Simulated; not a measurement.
**Cl$_{2}$Si (SiCl2): density, localisation and related maps**

Input

```
crystal:
  periodic: [false, false, false]
  atoms:
    - {symbol: Si, position_ang: [0.005134, -0.007027, -0.879118]}
    - {symbol: Cl, position_ang: [1.610146, -0.019305, 0.449164]}
    - {symbol: Cl, position_ang: [-1.615280, 0.026332, 0.429963]}
basis:
  gaussian: {orbitals: def2-TZVP, initial_orbitals: start.molden}
hamiltonian: {xc: pbe0, dispersion: d4}
output: {orbitals: {seedname: orbitals}}
```

Launched as:

```sh
dft run in.yaml --threads 4 --pin off --events-out ev --progress --plain --max-ram 3916MiB
```

Geometry: r2SCAN-D4/def2-TZVP.

Level of theory: RKS PBE0-D4/def2-TZVP.

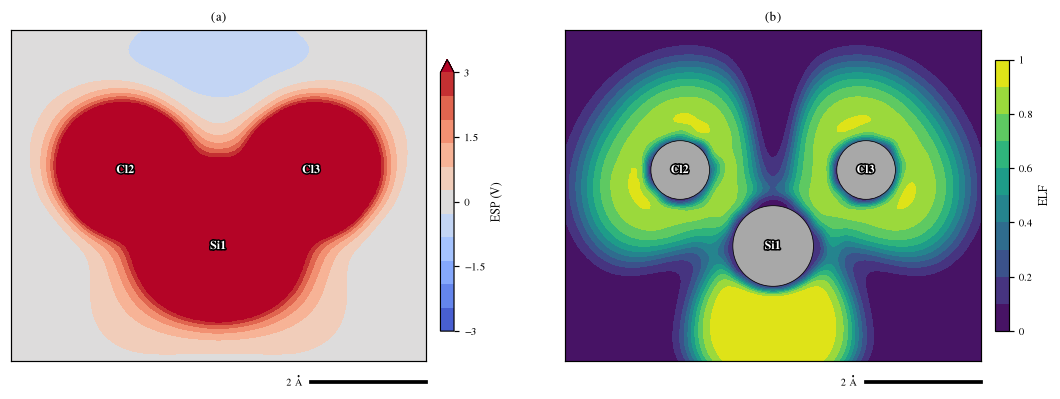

Figure 1. (a) electrostatic potential; (b) electron localisation function on the molecular plane. Grey discs cover the atomic cores in the ELF map.

Q: What does the map show?

A: The section cuts through Si and Cl sites. Si–Cl (2.08 Å): the ELF peaks at about 0.85 between the atoms, as expected for a shared but strongly polarised pair. The ELF also peaks beside Si1, Cl3 and Cl2, away from the bonds: lone-pair regions. In this plane, outside the dense part of the molecule, the potential is most negative (−0.4 V) near Cl2 and Cl3.

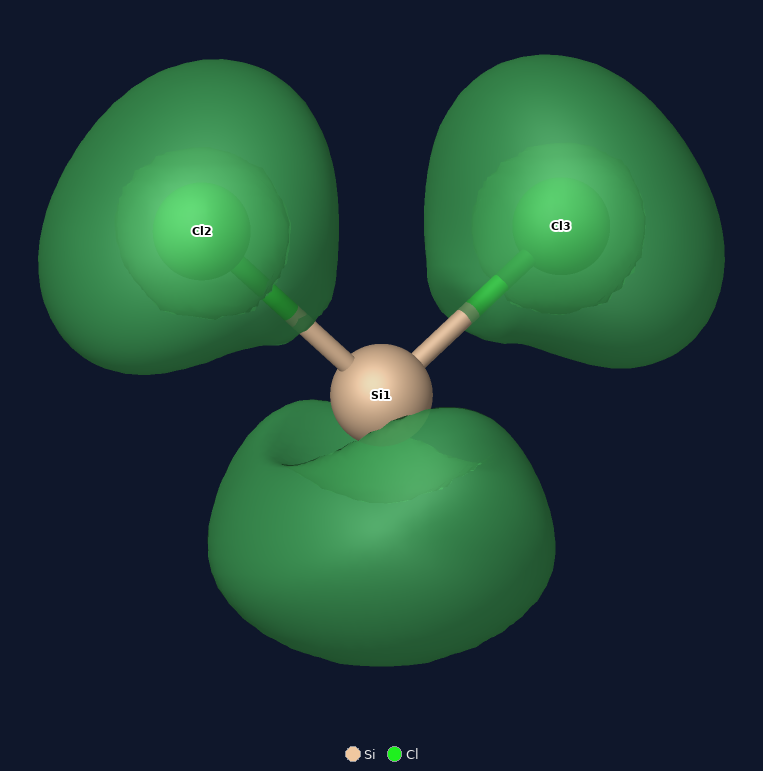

Figure 2. Isosurface of the ELF at 0.75 (green), seen at a tilt. Only the valence region is drawn (cores and ρ < 0.01 e/Å³ removed).

Q: Describe the localisation domains.

A: The surface consists of two regions on Cl in which the atom's valence shell and bonds are merged and one lobe on Si, pointing away from the bonds (lone pairs).

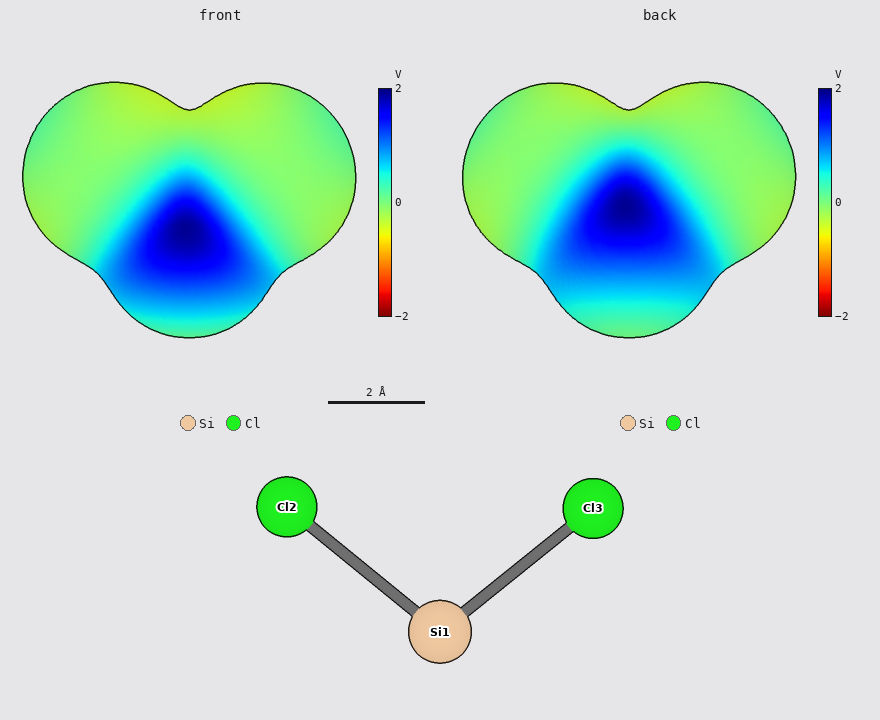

Figure 3. The electrostatic potential painted on the density surface at 0.002 e/bohr³, seen from the front and from behind; the colour scale runs from red (negative) to blue (positive). The bare structure is drawn below in the same view.

Q: Describe the electrostatic potential map.

A: The most negative region (about −0.4 V) lies over Cl2 and Cl3, the most positive (about +1.9 V) over Si1.

The PBE0-D4/def2-TZVP single point behind this (3 atoms in its input) took 0.95 s of wall time on 4 threads of Arm Neoverse V1. The host was shared with other jobs. The program was a development build.
